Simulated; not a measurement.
## blue phosphorene 5 layers, AB: dipole of the cell against applied field, fitted and tested on a withheld row

System: blue phosphorene 5 layers, AB, 10 P in the cell. Cell as run: a = 3.295, b = 3.295, c = 34.509 Å, angles 90.0, 90.0, 120.0°, 10 atoms. From the study “5-layer blue phosphorene (AB) in a perpendicular field”.

Method: plane-wave DFT, PBEsol-D3(BJ), built-in PAW; response to a field along the normal, atoms held. There is no gap over 0.03 eV, with or without the field.

Results; the value marked ? is withheld:

| applied field (V/Å) | dipole of the cell (e·Å) |
| --- | --- |
| -0.3 | -0.3064 |
| -0.1 | -0.1124 |
| 0 | -0.0158 |
| 0.1 | ? |
| 0.5 | 0.4593 |

Q: Choose a law, fit it, and give the withheld dipole of the cell (applied field = 0.1 V/Å).

**Law.** In a weak field the induced dipole is proportional to the field, so the points should lie on a straight line whose intercept is the permanent dipole. In symbols, p = c0 + c1 F, with dipole of the cell in e·Å.

**Fit.** Least squares on 4 rows: the means are 0.025 for F and 0.006175 for the value; the sums about the means are Sxx = 0.3475 and Sxy = 0.332192. So c1 = Sxy/Sxx = 0.95595 and c0 = 0.006175 − c1 × 0.025 = -0.017724.

| applied field (V/Å) | computed | fit | computed − fit |
| --- | --- | --- | --- |
| -0.3 | -0.3064 | -0.30451 | -0.00189 |
| -0.1 | -0.1124 | -0.11332 | 0.00092 |
| 0 | -0.0158 | -0.01772 | 0.00192 |
| 0.5 | 0.4593 | 0.46025 | -0.00095 |

The slope, 0.956 e Å²/V, is the response of the cell; times 14.40 eV Å it is a polarisability volume α of 13.8 Å³. Over the cell's area of 9.403 Å², 4πα/A = 18.4 Å, which in a slab model is d (1 − 1/ε).

**Prediction.** At applied field = 0.1 V/Å the law predicts 0.07787 e·Å. The computed value is 0.0804 e·Å, 0.00253 above the prediction. The row lies between fitted rows, so this is an interpolation. The miss is 1.7 times the rms residual of the fit, 0.00150.

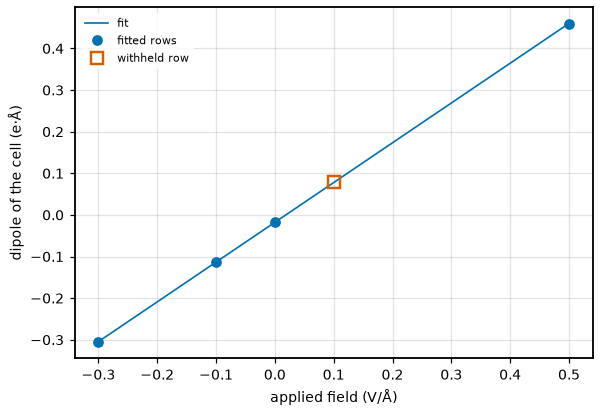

The rows, the fitted law and the withheld row.

Wall times in the study that this comes from, which may hold more runs than are used here (PBEsol-D3(BJ), P, 10 atoms, k-mesh 18×18×1, cutoff 420 eV), all on 4 threads of Arm Neoverse V2, shared host:

| run | runs | wall time |
| --- | --- | --- |
| SCF, bands and DOS | 2 | 45 to 46 s each |
| SCF and bands | 3 | 25 to 27 s each |

[Hosts, paths, dates, database ids (printed as entryN), source tags and the programs' standing remarks are cut or masked in the printed files.]

[Maps of the electrostatic potential energy from the program leave out the sawtooth potential of an applied field or a dipole correction, so their vacuum need not be flat; planar profiles and work functions include it.]
